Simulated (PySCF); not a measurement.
## NMR shielding calculation, with input and output: C₄H₆F₂O₂

The run: NMR shielding calculation of C₄H₆F₂O₂, SMILES O=C(O)CCC(F)F. Method and program: GIAO BP86/pcSseg-1 NMR shielding, non-relativistic, gas phase (PySCF 2.14.0).

Some settings of this run were made unusual or wrong on purpose. The geometry comes from this level: GFN2-xTB. Figures and captions count atoms from 1; the log counts them from 0 in places.

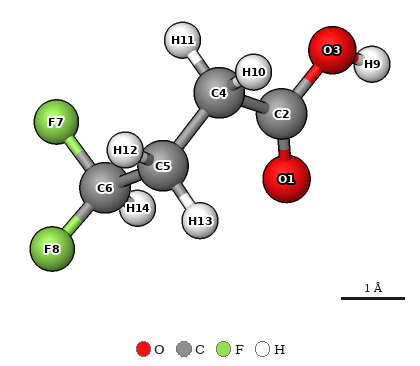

The structure (ball-and-stick view, seen at an oblique angle; atoms are numbered from 1 in the order of the input). Bond lengths as drawn: C–C 1.51 to 1.53 Å, C–F 1.36 Å, C–H 1.09 to 1.10 Å, C–O 1.20 to 1.34 Å and H–O 0.97 Å.

Input
```
{"job": {"kind": "nmr", "xc": "BP86", "basis": "pcSseg-1", "pop": false, "grid": 0, "scf": {"max_cycle": 91}}, "charge": 0, "multiplicity": 1}
O     -1.376929     1.031001    -0.912559
C     -1.451822     0.385025     0.097328
O     -2.616415     0.052818     0.660558
C     -0.284986    -0.152527     0.890852
C      1.064500     0.269157     0.316837
C      1.329358    -0.380380    -1.033647
F      1.314553    -1.735368    -0.925444
F      2.569470    -0.058228    -1.475519
H     -3.359821     0.397182     0.140241
H     -0.387914     0.201931     1.917761
H     -0.368967    -1.241627     0.912829
H      1.864964    -0.026602     0.997361
H      1.097544     1.349773     0.174668
H      0.605785    -0.092628    -1.808323
```

The first line tells a small driver script what to run in PySCF; the rest is the geometry in Å.

Machine: 1 CPU thread, shared host.

Run as:
```bash
OMP_NUM_THREADS=1 python <driver script> task.json out
```

Output
```
final grid: 12408 points
cycle   1  E = -505.8018167382  dE =  1.148e+00  |g| = 1.204e+00  |ddm| = 3.282e+00
cycle   2  E = -504.8830282692  dE =  9.188e-01  |g| = 2.496e+00  |ddm| = 2.670e+00
cycle   3  E = -505.9770275035  dE = -1.094e+00  |g| = 6.154e-01  |ddm| = 2.202e+00
cycle   4  E = -506.0484660199  dE = -7.144e-02  |g| = 1.395e-01  |ddm| = 4.715e-01
cycle   5  E = -506.0508052288  dE = -2.339e-03  |g| = 6.707e-02  |ddm| = 1.118e-01
cycle   6  E = -506.0518100230  dE = -1.005e-03  |g| = 1.284e-02  |ddm| = 5.651e-02
cycle   7  E = -506.0518445564  dE = -3.453e-05  |g| = 4.174e-03  |ddm| = 1.145e-02
cycle   8  E = -506.0518478413  dE = -3.285e-06  |g| = 9.032e-04  |ddm| = 3.911e-03
cycle   9  E = -506.0518479439  dE = -1.026e-07  |g| = 4.968e-04  |ddm| = 8.174e-04
cycle  10  E = -506.0518482504  dE = -3.065e-07  |g| = 7.709e-05  |ddm| = 3.424e-04
cycle  11  E = -506.0518482513  dE = -8.768e-10  |g| = 4.468e-05  |ddm| = 1.105e-04
cycle  12  E = -506.0518482517  dE = -3.438e-10  |g| = 1.340e-05  |ddm| = 4.243e-05
converged SCF energy = -506.0518482517

GIAO shielding tensors (ppm)
atom      isotropic    diamagn.    paramagn.     s11        s22        s33       span
  0 O      -94.267     404.998    -499.266   -344.997   -200.238    262.433    607.431
  1 C        8.104     251.576    -243.472    -88.991     44.919     68.384    157.375
  2 O      115.534     389.709    -274.175    -35.740    138.799    243.542    279.282
  3 C      152.764     252.572     -99.808    137.182    144.267    176.845     39.664
  4 C      147.783     250.733    -102.950    135.483    143.853    164.015     28.532
  5 C       55.571     243.249    -187.678     32.473     57.900     76.339     43.866
  6 F      303.856     474.181    -170.325    214.605    320.802    376.161    161.556
  7 F      293.579     469.345    -175.766    191.400    318.344    370.994    179.594
  8 H       25.509      29.722      -4.213     19.513     23.342     33.672     14.158
  9 H       29.055      30.001      -0.946     24.134     28.835     34.197     10.063
 10 H       28.925      30.952      -2.027     24.661     29.621     32.492      7.831
 11 H       29.890      29.783       0.107     25.863     29.117     34.689      8.826
 12 H       29.472      31.019      -1.548     26.067     28.762     33.586      7.520
 13 H       24.725      29.697      -4.972     21.630     25.347     27.197      5.567
```

What the run reported

```tsv
quantity	value
outcome	converged
total energy	−506.051848 hartree
HOMO	−6.87 eV
LUMO	−1.27 eV
dipole moment	2.95 D
isotropic shielding, O	−94.3 to 115.5 ppm
isotropic shielding, C	8.1 to 152.8 ppm
isotropic shielding, F	293.6 to 303.9 ppm
isotropic shielding, H	24.7 to 29.9 ppm
wall time	13 s
peak memory	0.6 GiB
```

What went wrong

Some settings of this run were drawn to be unusual or wrong; see grid = 0. It converged; results that depend on the unusual settings are not reference values.

Hardware: one thread of Arm Neoverse V2. The machine was shared with other jobs.
